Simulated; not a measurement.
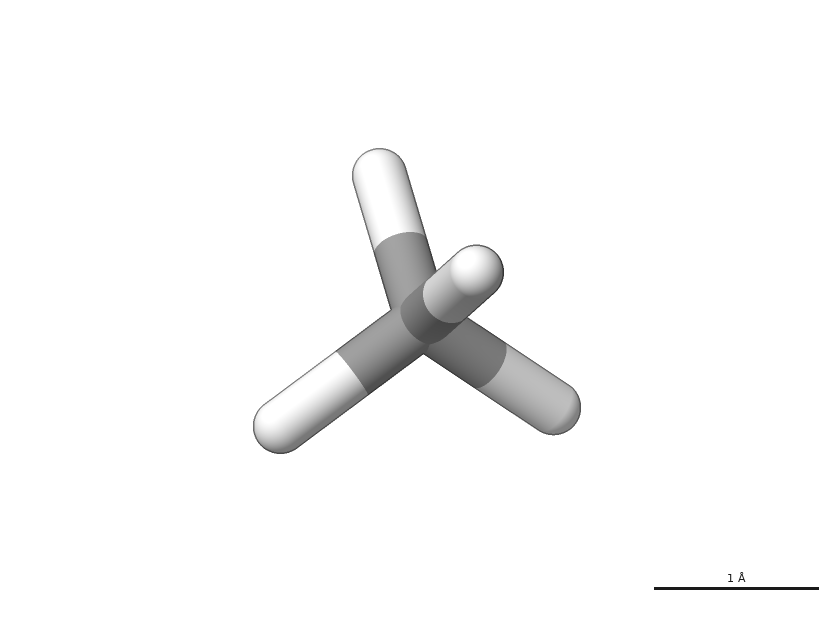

Stick drawing of a structure. Every bond is drawn as one stick, whatever its order. Colours: carbon grey, hydrogen white.

Description:

Formula CH4. The point group is Td. Coordination: 1 C tetrahedral.

The parts below concern this one geometry. Atoms keep their numbers from picture to picture. The computed structure is the end point of a PBE0-D4/def2-TZVP optimisation.

**Electronic properties**

Level of theory: RKS PBE0-D4/def2-TZVPP.

What is the HOMO energy (Kohn–Sham orbital)?

Answer. −10.98 eV.

Give the HOMO–LUMO gap at this level.

Answer. 12.68 eV.

**Vibrations**

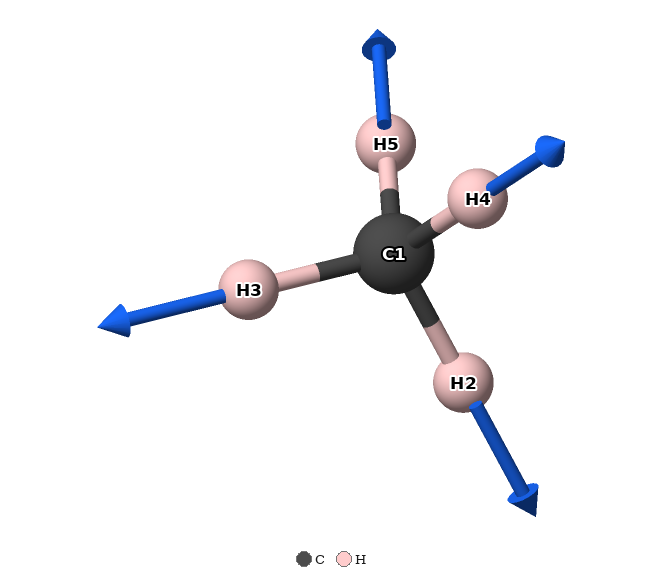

The arrows show one normal mode. Harmonic vibrations computed with RKS PBE0-D4/def2-TZVP at a stationary point of the same level.

Describe the motion.

Answer. Mostly in-phase stretching of 4 C–H bonds.

At what wavenumber does it lie?

Answer. 3047 cm⁻¹; it is mode 6 of 9 counted from the lowest.

**Charges**

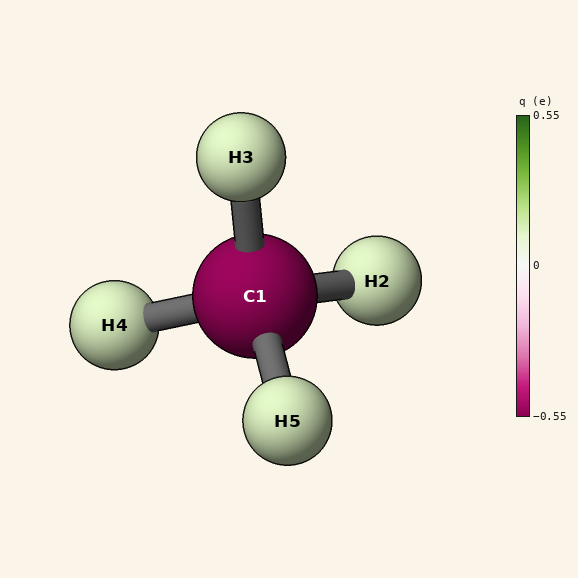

Atoms are coloured by their Mulliken charges. Properties computed with RKS PBE0-D4/def2-TZVP.

List the Mulliken charges.

```
atom  value (e)
  C1      −0.53
  H2       0.13
  H3       0.13
  H4       0.13
  H5       0.13
```

Mulliken values depend strongly on the basis set and can even reverse the polarity of a bond.

Wall times with 5 atoms in the input: PBE0-D4/def2-TZVPP, 0.76 s; PBE0-D4/def2-TZVP relaxation, 3.6 s; PBE0-D4/def2-TZVP vibrational analysis, 4.2 s. They ran on 8 threads of Intel Xeon at 2.5 GHz. Launch command: `dft run in.yaml --threads 8 --pin off --events-out ev --progress --plain --max-ram 19148MiB`. This isn't a like-for-like benchmark. The hosts were shared, and the program was a development build.
